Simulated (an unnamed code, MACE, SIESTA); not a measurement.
## SIESTA runs on random packing of 70AlN-30Al2O3 (mol %) (156 atoms)

How do the settings of SIESTA change the result for random packing of 70AlN-30Al2O3 (mol %) (156 atoms)? A plane-wave run serves as the yardstick.

Method: the method is named at each step, in SIESTA 5.4.2.

### Step 1. Set-up

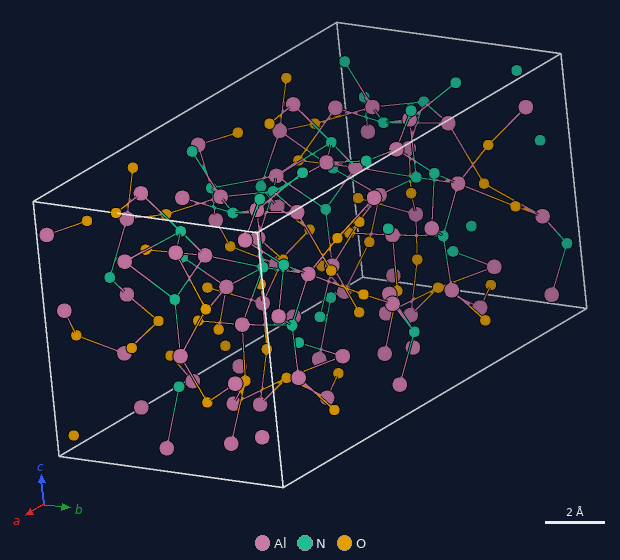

Start, viewed slightly off an axis; aluminium pink, nitrogen teal, oxygen orange. Bonds to atoms that aren't drawn are left out. Some periodic images of atoms are drawn too.

The cell holds 156 atoms: 70 Al, 38 N and 48 O. Cell: a = 18.645 Å, b = 9.322 Å, c = 9.322 Å, α = 90.0°, β = 90.0°, γ = 90.0°. 78 atoms (35 Al, 19 N, 24 O) packed at random in a cube at 3.27 g/cm³ and pushed apart as soft spheres, cations and anions kept from their own kind; a start for melting by ab initio MD, not an equilibrated structure. The cell was repeated 2 x 1 x 1. Then every atom was moved at random, 0.03 Å r.m.s. a Cartesian component.

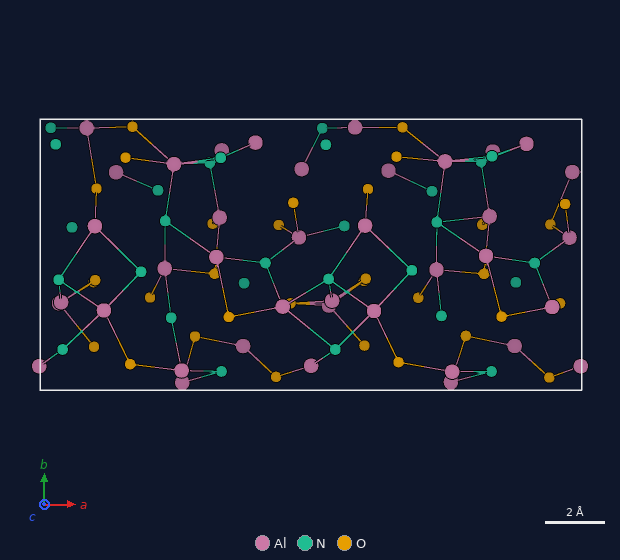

A slice 6 Å thick through the middle of the cell. Bonds to atoms that aren't drawn are left out.

The yardstick, on the same geometry:

* method: Kohn-Sham DFT, PBE, PAW, plane waves (unnamed code); cutoff 420 eV, Γ point, fermi-dirac smearing of 0.05 eV; PAW set soft_2
* r.m.s. force component: 1.962 eV/Å
* longest force: 6.461 eV/Å
* SCF cycles: 11
* time: 15 s on 8 threads of Arm Neoverse V2, shared host
* CPU time: 1.8 min

### Step 2. PBE, DZP, shift 0.01 Ry, mesh 350 Ry

Method: Kohn-Sham DFT, PBE, PseudoDojo 0.4.1 norm-conserving pseudopotentials (converted to PSML), numerical atomic orbitals (DZP), diagonalisation.

The .psml files are PseudoDojo norm-conserving potentials that we converted to this format, checked against plane waves on the same files for H, C, O, Si, Ge and Ca alone.

Input file input.fdf:

```
SystemLabel cell
NumberOfAtoms 156
NumberOfSpecies 3
%block ChemicalSpeciesLabel
  1 13 Al
  2 7 N
  3 8 O
%endblock ChemicalSpeciesLabel
LatticeConstant 1.0 Ang
%block LatticeVectors
  18.64480 0.00000 0.00000
  0.00000 9.32240 0.00000
  0.00000 0.00000 9.32240
%endblock LatticeVectors
PAO.BasisSize DZP
PAO.EnergyShift 0.01 Ry
XC.Functional GGA
XC.Authors PBE
MeshCutoff 350 Ry
%block kgrid_Monkhorst_Pack
  1 0 0 0.0
  0 1 0 0.0
  0 0 1 0.0
%endblock kgrid_Monkhorst_Pack
SolutionMethod diagon
OccupationFunction FD
ElectronicTemperature 580 K
SCF.Mixer.Method Pulay
SCF.Mixer.Weight 0.15
SCF.Mixer.History 8
SCF.Mix Hamiltonian
MaxSCFIterations 150
SCF.DM.Tolerance 1e-04
SCF.H.Tolerance 1.0e-3 eV
WriteForces T
Write.HirshfeldPop T
Write.VoronoiPop T
Write.DM F
Write.H F
XML.Write F
AtomicCoordinatesFormat Fractional
%block AtomicCoordinatesAndAtomicSpecies
  0.37493 0.16295 0.33584 1
  0.50051 0.09007 0.58656 1
  0.10125 0.60565 0.74974 1
  0.48306 0.81642 0.37408 1
  0.44808 0.30852 0.75041 1
  0.20074 0.20281 0.10951 1
  0.47801 0.56431 0.45046 1
  0.26677 0.47801 0.10453 1
  0.39572 0.34138 0.99834 1
  0.05388 0.92582 0.08257 1
  0.10260 0.66723 0.03502 1
  0.03892 0.32488 0.57304 1
  0.33536 0.88565 0.29300 1
  0.23013 0.44963 0.53927 1
  0.39776 0.91440 0.58349 1
  0.11792 0.29436 0.78688 1
  0.37588 0.61193 0.03927 1
  0.03694 0.19369 0.05662 1
  0.48457 0.59502 0.86392 1
  0.25644 0.32807 0.88536 1
  0.14963 0.41819 0.00810 1
  0.14032 0.80471 0.23798 1
  0.26258 0.02829 0.46375 1
  0.08607 0.96774 0.41839 1
  0.32448 0.14220 0.09127 1
  0.03501 0.32081 0.31128 1
  0.11887 0.98989 0.87214 1
  0.24216 0.63735 0.86756 1
  0.48669 0.02534 0.86470 1
  0.43394 0.82698 0.13061 1
  0.40537 0.80179 0.88541 1
  0.26147 0.07252 0.76716 1
  0.24726 0.83489 0.64389 1
  0.33168 0.63739 0.47698 1
  0.32552 0.49190 0.72060 1
  0.33496 0.06921 0.60005 2
  0.03436 0.40763 0.76275 2
  0.39405 0.49398 0.86670 2
  0.31326 0.83974 0.48501 2
  0.04164 0.15033 0.75475 2
  0.00535 0.79981 0.91286 2
  0.12704 0.20269 0.96037 2
  0.41624 0.46984 0.61705 2
  0.18645 0.43715 0.79118 2
  0.33357 0.85807 0.74748 2
  0.05896 0.60121 0.31570 2
  0.18080 0.77408 0.98521 2
  0.24201 0.26755 0.63021 2
  0.31402 0.75287 0.96678 2
  0.02885 0.90792 0.66862 2
  0.23112 0.62492 0.63096 2
  0.37671 0.39515 0.23338 2
  0.21771 0.73796 0.34478 2
  0.01976 0.96876 0.26566 2
  0.28539 0.95100 0.14788 3
  0.32233 0.42986 0.45267 3
[... 96 atom lines left out ...]
  0.73901 0.08671 0.96001 3
  0.67930 0.59867 0.15600 3
  0.69841 0.34122 0.32740 3
  0.85214 0.27141 0.74009 3
%endblock AtomicCoordinatesAndAtomicSpecies
```

Started as:

```
> OMP_NUM_THREADS=1 mpirun -np 4 siesta < input.fdf > output.txt
```

Output:

```text
Version         : 5.4.2
reinit: System Name:
reinit: System Label: cell
initatom: Reading input for the pseudopotentials and atomic orbitals ----------
Species number:   1 Atomic number:   13 Label: Al
Species number:   2 Atomic number:    7 Label: N
Species number:   3 Atomic number:    8 Label: O
Ground state valence configuration (from tables):   3s02  3p01  3d00  4f00
Ground state valence configuration (from tables):   2s02  2p03  3d00  4f00
Ground state valence configuration (from tables):   2s02  2p04  3d00  4f00
---- Processing specs for species: Al
GGA--PBE XC_GGA_X_PBE--XC_GGA_C_PBE pb
---- Processing specs for species: N
GGA--PBE XC_GGA_X_PBE--XC_GGA_C_PBE pb
---- Processing specs for species: O
GGA--PBE XC_GGA_X_PBE--XC_GGA_C_PBE pb
Al pseudopotential only contains V_ls up to l=2 -- lmxkb reset.
N pseudopotential only contains V_ls up to l=1 -- lmxkb reset.
O pseudopotential only contains V_ls up to l=2 -- lmxkb reset.
Using PAO.SplitTailNorm
%block ChemicalSpeciesLabel
    1   13 Al                      # Species index, atomic number, species label
    2    7 N                       # Species index, atomic number, species label
    3    8 O                       # Species index, atomic number, species label
%endblock ChemicalSpeciesLabel
%block PAO.Basis                 # Define Basis set
Al                    2                    # Species label, number of l-shells
 n=3   0   2                         # n, l, Nzeta
   6.130      4.449
   1.000      1.000
 n=3   1   2 P   1                   # n, l, Nzeta, Polarization, NzetaPol
   7.969      5.883
[...]
N                     2                    # Species label, number of l-shells
 n=2   0   2                         # n, l, Nzeta
[...]
n=2   1   2 P   1                   # n, l, Nzeta, Polarization, NzetaPol
[...]
O                     2                    # Species label, number of l-shells
 n=2   0   2                         # n, l, Nzeta
[...]
n=2   1   2 P   1                   # n, l, Nzeta, Polarization, NzetaPol
   4.300      2.782
   1.000      1.000
%endblock PAO.Basis
coor:   Atomic-coordinates input format  =     Fractional
siesta: System type = bulk
initatomlists: Number of atoms, orbitals, and projectors:    156  2028  2188
siesta: ******************** Simulation parameters ****************************
Total number of electrons:   688.000000
Total ionic charge:   688.000000
 Kpoints in:            1 . Kpoints trimmed:            1
siesta: k-grid: Number of k-points = 1
siesta: k-points from Monkhorst-Pack grid
siesta: k-cutoff (effective) =     4.661 Ang
siesta: k-point supercell and displacements
siesta: k-grid:     1     0     0      0.000
siesta: k-grid:     0     1     0      0.000
siesta: k-grid:     0     0     1      0.000
                     ====================================
                        Single-point calculation
                     ====================================
outcell: Unit cell vectors (Ang):
       18.644800    0.000000    0.000000
        0.000000    9.322400    0.000000
        0.000000    0.000000    9.322400
outcell: Cell vector modules (Ang)   :   18.644800    9.322400    9.322400
outcell: Cell angles (23,13,12) (deg):     90.0000     90.0000     90.0000
outcell: Cell volume (Ang**3)        :   1620.3663
Gamma-point calculation with interaction between periodic images
Gamma-point calculation with interaction between periodic images
Some features might not work optimally:
Some features might not work optimally:
e.g. DM initialization from atomic data
e.g. DM initialization from atomic data
new_DM -- step:     1
Initializing Density Matrix...
Attempting to read DM from file... Failed...
DM filled with atomic data:
InitMesh: MESH = 216 x 108 x 108 = 2519424
InitMesh: Mesh cutoff (required, used) =   350.000   370.932 Ry
stepf: Fermi-Dirac step function
        iscf     Eharris(eV)        E_KS(eV)     FreeEng(eV)     dDmax    Ef(eV) dHmax(eV)
   scf:    1   -35725.713628   -36417.866263   -36418.252469  1.876924 -6.279628 20.342530
   scf:    2   -35671.527059   -36343.654101   -36344.058919  1.328081 -5.686130 56.500676
   scf:    3   -35974.064760   -36440.092169   -36440.482502  1.307642 -5.754067 35.863322
[...]
scf:   38   -36628.465290   -36628.465290   -36628.992408  0.000092 -5.541529  0.001254
   scf:   39   -36628.465309   -36628.465300   -36628.992408  0.000035 -5.541510  0.000531
SCF Convergence by DM+H criterion
max |DM_out - DM_in|         :     0.0000352473
max |H_out - H_in|      (eV) :     0.0005308002
SCF cycle converged after 39 iterations
Using DM_out to compute the final energy and forces
siesta: E_KS(eV) =           -36628.4653
siesta: E_KS - E_eggbox =    -36628.4653
siesta: Atomic forces (eV/Ang):
     1    0.680256    4.005806    1.385745
     2   -0.501799   -1.727829   -0.904557
     3    1.950476    0.862369   -3.176650
[...]
155    1.895509   -0.270471   -1.205493
   156   -1.675239    1.907297    2.012623
----------------------------------------
   Tot    0.010237    0.001530   -0.012009
----------------------------------------
   Max    6.030585
   Res    1.935062    sqrt( Sum f_i^2 / 3N )
----------------------------------------
   Max    6.030585    constrained
Stress tensor Voigt[x,y,z,yz,xz,xy] (kbar):      -93.17     -123.55     -143.91       -8.62       22.67      -25.97
(Free)E + p*V (eV/cell)   -36507.4194
Target enthalpy (eV/cell)   -36628.9924
siesta: Program's energy decomposition (eV):
siesta: Ebs     =     -8739.833746
siesta: Eions   =     58720.717418
siesta: Ena     =     12643.112704
siesta: Ekin    =     23279.456475
siesta: Enl     =     -3367.051899
siesta: DEna    =       185.971146
siesta: DUscf   =        38.649573
siesta: Ex      =     -9826.520921
siesta: Ec      =      -861.364960
siesta: Exc     =    -10687.885881
siesta: Eharris =    -36628.465309
siesta: Etot    =    -36628.465300
siesta: FreeEng =    -36628.992408
siesta: Final energy (eV):
siesta:  Band Struct. =   -8739.833746
siesta:       Kinetic =   23279.456475
siesta:       Hartree =    9975.292354
siesta:         Exch. =   -9826.520921
siesta:         Corr. =    -861.364960
siesta:   Exch.-corr. =  -10687.885881
siesta:  Ion-electron =  -40289.369453
siesta:       Ion-ion =  -18905.958795
siesta:         Total =  -36628.465300
siesta:         Fermi =      -5.541510
siesta: Stress tensor (static) (eV/Ang**3):
siesta:    -0.058151   -0.016207    0.014148
siesta:    -0.016207   -0.077113   -0.005380
siesta:     0.014149   -0.005380   -0.089820
siesta: Cell volume =       1620.366277 Ang**3
siesta: Pressure (static):
siesta:                Solid            Molecule  Units
siesta:           0.00081716          0.00145489  Ry/Bohr**3
siesta:           0.07502810          0.13358199  eV/Ang**3
siesta:         120.20827119        214.02193784  kBar
    Orbital volume contribution        =         101.725968 eV
    (Free)E + p_basis*V_orbitals       =      -36527.266441 eV
    (Free)Eharris+ p_basis*V_orbitals  =      -36527.266450 eV
Hirshfeld Atomic Populations:
Atom #   charge [q] valence [e]  Species
     1     0.257883    2.742117  Al
     2     0.210644    2.789356  Al
     3     0.308458    2.691542  Al
[...]
36    -0.175119    5.175119  N
    37    -0.245851    5.245851  N
    38    -0.245650    5.245650  N
[...]
55    -0.205265    6.205265  O
    56    -0.186927    6.186927  O
    57    -0.127537    6.127537  O
[...]
--------------------
 Total    -0.000041
Voronoi Atomic Populations:
Atom #   charge [q] valence [e]  Species
[...]
112     0.424396    2.575604  Al
   113     0.309456    2.690544  Al
[...]
131    -0.156940    5.156940  N
   132    -0.315618    5.315618  N
[...]
155    -0.186115    6.186115  O
   156    -0.217401    6.217401  O
--------------------
 Total    -0.000041
```

Banners, paths, timers and routine set-up lines are dropped from the logs unmarked, and long logs keep their key lines alone; longer cuts are marked.

Against the reference:

```yaml
r_m_s_force_component: 1.935 eV/Å
r_m_s_difference_of_force_components: 159.6 meV/Å
longest_difference_of_force_vectors: 474.7 meV/Å
force_difference_over_r_m_s_force: 8.132 %
slope_of_forces_against_the_reference_s: 0.9831
correlation_of_force_components: 0.9967
```

Length of the force difference by element (eV/Å):

| element | atoms | mean | most |
| --- | --- | --- | --- |
| Al | 70 | 0.26 | 0.47 |
| N | 38 | 0.24 | 0.42 |
| O | 48 | 0.27 | 0.47 |

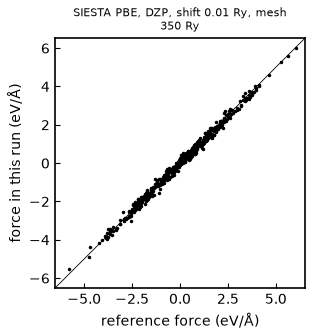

Force components against those of the reference; the line marks equality.

The surroundings of Al83, picked at random, nearest first, numbered as they follow in the input and with coordinates relative to it.

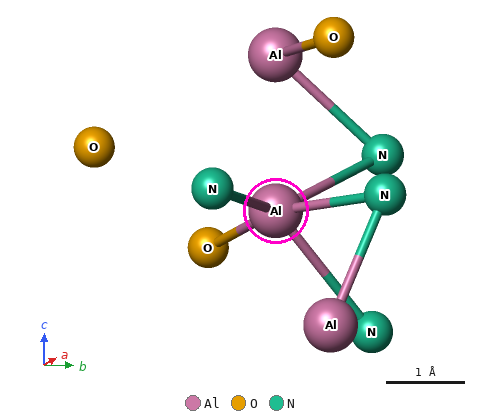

The atoms of the table, within 2.5 Å (arrows a, b, c point along x, y, z); some may hide others; the central atom is ringed.

| atom | x | y | z | distance (Å) | bonds | Hirshfeld charge (e) | Fx | Fy | Fz (eV/Å) |
| --- | --- | --- | --- | --- | --- | --- | --- | --- | --- |
| Al83 | 0.00 | 0.00 | 0.00 | 0.00 | 5 | 0.25 | -0.21 | 1.17 | 0.16 |
| O156 | -1.74 | -0.33 | -0.22 | 1.79 | 2 | -0.17 | -1.68 | 1.91 | 2.01 |
| N37 | 1.66 | 0.94 | -0.01 | 1.90 | 5 | -0.25 | 1.47 | 2.71 | -2.17 |
| N121 | -0.60 | 1.51 | -1.41 | 2.15 | 3 | -0.13 | -0.26 | 3.27 | -1.69 |
| N116 | -0.97 | 1.79 | 0.99 | 2.26 | 5 | -0.25 | 1.73 | 1.19 | 1.17 |
| N40 | 1.79 | -1.46 | -0.08 | 2.31 | 6 | -0.17 | -2.22 | 1.76 | -2.13 |
| O150 | 0.89 | 0.49 | 2.16 | 2.38 | 2 | -0.18 | -1.92 | -4.36 | 0.60 |
| Al87 | -0.92 | 0.30 | 2.21 | 2.41 | 3 | 0.14 | 0.35 | 0.54 | 2.75 |
| Al12 | 1.74 | 0.16 | -1.77 | 2.49 | 4 | 0.22 | 1.77 | 2.59 | -1.07 |
| O140 | -0.99 | -2.14 | 0.88 | 2.52 | 1 | -0.21 | 0.46 | 0.27 | -0.41 |

Forces lie 8.1 % from the reference's.

### Step 3. PBE, SZ, shift 0.02 Ry, mesh 350 Ry

Method: Kohn-Sham DFT, PBE, PseudoDojo 0.4.1 norm-conserving pseudopotentials (converted to PSML), numerical atomic orbitals (SZ), diagonalisation.

Edit input.fdf of step 2 so:

```diff
@@ -14,4 +14,4 @@
 %endblock LatticeVectors
-PAO.BasisSize DZP
-PAO.EnergyShift 0.01 Ry
+PAO.BasisSize SZ
+PAO.EnergyShift 0.02 Ry
 XC.Functional GGA
@@ -28,3 +28,3 @@
 SCF.Mixer.Method Pulay
-SCF.Mixer.Weight 0.15
+SCF.Mixer.Weight 0.2
 SCF.Mixer.History 8
```

Output:

```text
Version         : 5.4.2
reinit: System Name:
reinit: System Label: cell
initatom: Reading input for the pseudopotentials and atomic orbitals ----------
Species number:   1 Atomic number:   13 Label: Al
Species number:   2 Atomic number:    7 Label: N
Species number:   3 Atomic number:    8 Label: O
Ground state valence configuration (from tables):   3s02  3p01  3d00  4f00
Ground state valence configuration (from tables):   2s02  2p03  3d00  4f00
Ground state valence configuration (from tables):   2s02  2p04  3d00  4f00
---- Processing specs for species: Al
GGA--PBE XC_GGA_X_PBE--XC_GGA_C_PBE pb
---- Processing specs for species: N
GGA--PBE XC_GGA_X_PBE--XC_GGA_C_PBE pb
---- Processing specs for species: O
GGA--PBE XC_GGA_X_PBE--XC_GGA_C_PBE pb
[... lines left out ...]
Total number of electrons:   688.000000
[... lines left out ...]
stepf: Fermi-Dirac step function
        iscf     Eharris(eV)        E_KS(eV)     FreeEng(eV)     dDmax    Ef(eV) dHmax(eV)
[... lines left out ...]
SCF Convergence by DM+H criterion
[... lines left out ...]
SCF cycle converged after 52 iterations
[... lines left out ...]
   Max    7.923144
[... lines left out ...]
   Max    7.923144    constrained
Stress tensor Voigt[x,y,z,yz,xz,xy] (kbar):     -236.58     -254.42     -292.93       11.76       30.96      -37.50
[... lines left out ...]
siesta: Etot    =    -36434.033706
siesta: FreeEng =    -36434.588120
siesta: Final energy (eV):
siesta:  Band Struct. =   -7548.972178
siesta:       Kinetic =   23986.769334
siesta:       Hartree =   10349.460862
siesta:         Exch. =   -9927.368292
siesta:         Corr. =    -859.252993
siesta:   Exch.-corr. =  -10786.621285
siesta:  Ion-electron =  -40435.501874
siesta:       Ion-ion =  -19548.140743
siesta:         Total =  -36434.033706
siesta:         Fermi =      -3.496310
siesta: Stress tensor (static) (eV/Ang**3):
siesta:    -0.147663   -0.023406    0.019325
siesta:    -0.023406   -0.158794    0.007340
siesta:     0.019325    0.007340   -0.182829
siesta: Cell volume =       1620.366277 Ang**3
siesta: Pressure (static):
siesta:                Solid            Molecule  Units
siesta:           0.00177633          0.00289238  Ry/Bohr**3
siesta:           0.16309550          0.26556630  eV/Ang**3
siesta:         261.30779540        425.48412101  kBar
    Orbital volume contribution        =          36.503355 eV
    (Free)E + p_basis*V_orbitals       =      -36398.084765 eV
    (Free)Eharris+ p_basis*V_orbitals  =      -36398.084764 eV
Hirshfeld Atomic Populations:
Atom #   charge [q] valence [e]  Species
     1     0.265602    2.734398  Al
     2     0.235963    2.764037  Al
     3     0.281763    2.718237  Al
[...]
36    -0.204418    5.204418  N
    37    -0.258089    5.258089  N
    38    -0.254827    5.254827  N
[...]
55    -0.202495    6.202495  O
    56    -0.186494    6.186494  O
    57    -0.141873    6.141873  O
[...]
--------------------
 Total    -0.000032
Voronoi Atomic Populations:
Atom #   charge [q] valence [e]  Species
[...]
112     0.415754    2.584246  Al
   113     0.288831    2.711169  Al
[...]
131    -0.202017    5.202017  N
   132    -0.331260    5.331260  N
[...]
155    -0.178090    6.178090  O
   156    -0.229490    6.229490  O
--------------------
 Total    -0.000032
```

Numbers from this run, and their distance from the reference:

* r.m.s. force component: 2.303 eV/Å
* r.m.s. difference of force components: 865.6 meV/Å
* longest difference of force vectors: 3438 meV/Å
* force difference over r.m.s. force: 44.12 %
* slope of forces against the reference's: 1.092
* correlation of force components: 0.93

This is a coarse setting, run to see what it loses.

Against the first run (8.1 %), the force difference from the reference is 44 %.

### Step 4. The ladder

Differences are against the plane-wave reference, forces as r.m.s. over components; share is that over the reference's r.m.s. force, slope the least-squares factor from reference forces to these. Total energies of different programs have different zeros and aren't compared.

| run | Δ force, r.m.s. (meV/Å) | share (%) | slope | cores | CPU time | memory (GiB) |
| --- | --- | --- | --- | --- | --- | --- |
| reference | - | - | - | 8 | 1.8 min | 2.3 |
| SIESTA PBE, DZP, shift 0.01 Ry, mesh 350 Ry | 160 | 8.13 | 0.983 | 4 | - | - |
| SIESTA PBE, SZ, shift 0.02 Ry, mesh 350 Ry (coarse) | 866 | 44.1 | 1.092 | 4 | - | - |

Rows marked coarse were listed beforehand as settings not expected to be converged; some can still land near the reference.

CPU time is summed over cores on a shared host, where runs went side by side, so it is rough.

### Step 5. What came out

```json
{
  "nearest in forces": "SIESTA PBE, DZP, shift 0.01 Ry, mesh 350 Ry, 8.1 %"
}
```

**Reading.** The PBE run in local orbitals, coarse settings apart, differs by 8.1 % (SIESTA PBE, DZP, shift 0.01 Ry, mesh 350 Ry); basis, grid and potentials can all enter. Runs with settings chosen to be coarse differ by 44 % (SIESTA PBE, SZ, shift 0.02 Ry, mesh 350 Ry), their programs' other errors included. The electronic-structure runs sample only Γ, in a cell whose shortest periodic width is 9 Å, which is coarse for a cell with partly filled levels.

[Also dropped from logs without a mark: logging warnings of Python, and SIESTA's first energy breakdown and zero terms.]

[Logs are printed without paths, hosts, clocks, repeated set-up lines and the standing remarks that a program may print on its own settings, such as how far it seeks lower states.]

[Hosts, paths, dates, database ids (printed as entryN), source tags and the programs' standing remarks are cut or masked in the printed files.]
